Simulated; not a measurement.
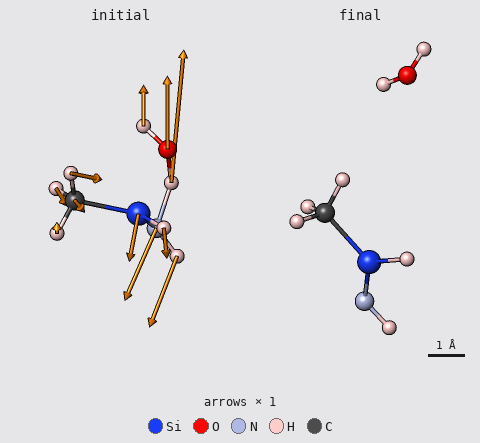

The structure of CH7NOSi (coarse preliminary run) before (left) and after (right) a saddle-point search, at one scale. The orange arrows give the displacements, at their true length.

A ball-and-stick model, seen at a tilt.

The reaction that was planned forms O2–H4 and breaks Si1–O2, N3–H4 (atoms numbered from 1 in input order).

Level of theory: RKS PBE0-D4/def2-SVP.

The input:
```yaml
crystal:
  periodic: [false, false, false]
  atoms:
    - {symbol: Si, position_ang: [0.261506, 0.456163, 0.377196]}
    - {symbol: O, position_ang: [0.201334, 0.736295, -1.670052]}
    - {symbol: N, position_ang: [1.712943, -0.240281, -0.051208]}
    - {symbol: H, position_ang: [1.272359, 0.174337, -1.250552]}
    - {symbol: H, position_ang: [0.131144, 1.806435, 1.004193]}
    - {symbol: C, position_ang: [-1.225795, -0.587012, 0.768578]}
    - {symbol: H, position_ang: [-0.396111, 0.116936, -2.111611]}
    - {symbol: H, position_ang: [2.633871, -0.045264, 0.323602]}
    - {symbol: H, position_ang: [-1.155964, -1.571051, 0.279395]}
    - {symbol: H, position_ang: [-1.271372, -0.756152, 1.858838]}
    - {symbol: H, position_ang: [-2.163814, -0.090506, 0.471620]}
basis:
  gaussian: {orbitals: def2-SVP}
hamiltonian: {xc: pbe0, dispersion: d4}
saddle:
  f_tol: 0.04
  max_steps: 70
  order_check: false
  mode_guess:
    - [0.0291, -0.1355, 0.9903]
    - [0.8075, -0.3035, -0.6627]
    - [0.3280, -0.3087, 0.8928]
    - [-1.1646, 0.7476, -1.2205]
    - [0.0000, 0.0000, 0.0000]
    - [0.0000, 0.0000, 0.0000]
    - [0.0000, 0.0000, 0.0000]
    - [0.0000, 0.0000, 0.0000]
    - [0.0000, 0.0000, 0.0000]
    - [0.0000, 0.0000, 0.0000]
    - [0.0000, 0.0000, 0.0000]
```

Q: What changed between the two?

A: The relaxation stopped without meeting its thresholds, so the last structure isn't shown to be converged. The search stopped after 70 steps with a largest force component of 0.094 eV/Å and a curvature of 0.02 eV/Å² along the mode that it followed. H4 moves most after the best rigid fit: 3.80 Å. Largest moves by element: H 3.80 Å, N 2.26 Å, O 2.08 Å, Si 1.38 Å, C 0.51 Å. Some distances before and after: N3–H4 1.343 → 7.260 Å, Si1–H4 1.937 → 6.219 Å, Si1–O2 2.067 → 5.359 Å, O2–H4 1.280 → 0.963 Å. Bond angles that change, for instance: H4–O2–H7 112.7° → 103.9°, Si1–N3–H8 128.0° → 119.7°, N3–Si1–H5 124.2° → 127.4°. Among other motions, groups turn about Si1–N3 by about 35°.

Run time: the run behind this (11 atoms in its input) lasted 3.6 min of wall time on 4 threads (processor not recorded). The program was a development build.
